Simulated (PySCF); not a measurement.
**C5H14OSi2: density, localisation and related maps**

```yaml
atoms:
  - { symbol: C, position_ang: [-3.1686, -0.9271, 0.1507] }
  - { symbol: C, position_ang: [-2.3786, 0.2574, -0.3945] }
  - { symbol: Si, position_ang: [-0.7214, 0.4898, 0.5109] }
  - { symbol: C, position_ang: [0.3566, 1.9091, -0.1955] }
  - { symbol: O, position_ang: [1.6655, 1.3616, -0.2598] }
  - { symbol: C, position_ang: [1.6319, 0.0251, -0.7351] }
  - { symbol: Si, position_ang: [3.4385, -0.5729, -0.6230] }
  - { symbol: C, position_ang: [0.6247, -0.7970, 0.0871] }
  - { symbol: H, position_ang: [-4.1233, -1.0285, -0.3628] }
  - { symbol: H, position_ang: [-3.3641, -0.7962, 1.2119] }
  - { symbol: H, position_ang: [-2.6118, -1.8523, 0.0234] }
  - { symbol: H, position_ang: [-2.2164, 0.1145, -1.4650] }
  - { symbol: H, position_ang: [-2.9813, 1.1608, -0.2902] }
  - { symbol: H, position_ang: [-0.9148, 0.6375, 1.9607] }
  - { symbol: H, position_ang: [0.0422, 2.2279, -1.1998] }
  - { symbol: H, position_ang: [0.4234, 2.7949, 0.4332] }
  - { symbol: H, position_ang: [1.2777, 0.0388, -1.7808] }
  - { symbol: H, position_ang: [3.8651, -0.4594, 0.7700] }
  - { symbol: H, position_ang: [3.4799, -1.9763, -1.0519] }
  - { symbol: H, position_ang: [4.2752, 0.2431, -1.4993] }
  - { symbol: H, position_ang: [0.2878, -1.6591, -0.4854] }
  - { symbol: H, position_ang: [1.1012, -1.1724, 0.9928] }
```

Geometry: GFN2-xTB.

These are results of PySCF, PBE0/pcSseg-1, SCF density, gas phase, non-relativistic, not measurements.

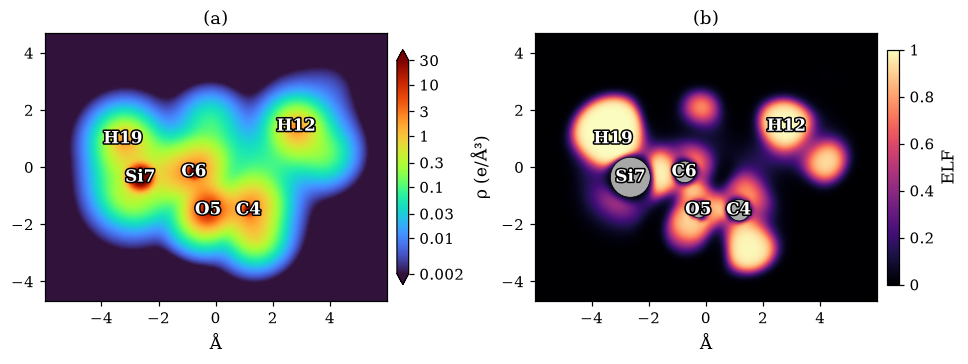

Figure 1. (a) electron density; (b) ELF on the plane of atoms C6, Si7 and H19. Grey discs cover the atomic cores in the ELF map.

Question: Describe what can be read from this map.

Answer:
- Atoms in the plane: C, O, Si and H.
- C–O (1.42 Å): ρ is about 2 e/Å³ halfway, with its minimum of 1.8 e/Å³ about 0.5 Å from C; the ELF peaks at about 0.85 between the atoms; a shared but strongly polarised pair.
- C–Si (1.91 Å): ρ is about 0.94 e/Å³ halfway; the ELF peaks at about 1 between the atoms: a shared electron pair.
- Si–H (1.47 Å): ρ at the midpoint is about 0.79 e/Å³; the ELF climbs to about 1 towards the hydrogen, as it does in any bond to H.
- The ELF also peaks beside O5, away from the bonds: lone-pair regions.

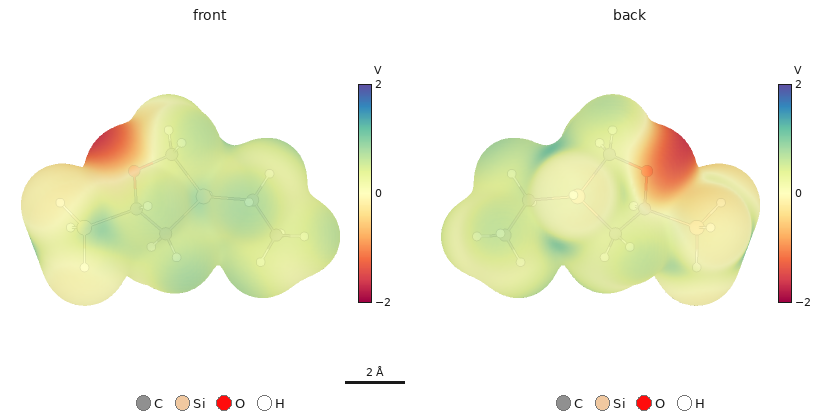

Figure 2. The molecular electrostatic potential painted on the density surface at 0.002 e/bohr³, seen from the front and from behind; the colour scale runs from red (negative) to blue (positive).

Question: Which sites attract a positive test charge, and which a negative one?

Answer: A positive charge is drawn to the negative regions and a negative charge to the positive ones. The most negative region (about −1.6 V) lies over O5, the most positive (about +1.0 V) over Si3 and Si7. O5 is a likely acceptor of a hydrogen bond.

The PBE0/pcSseg-1 NMR shielding run behind this (22 atoms in its input) took 4.2 min on one thread of Intel Xeon at 2.5 GHz, with a peak memory of 1 GiB. The host was shared with other jobs, which can slow a run.
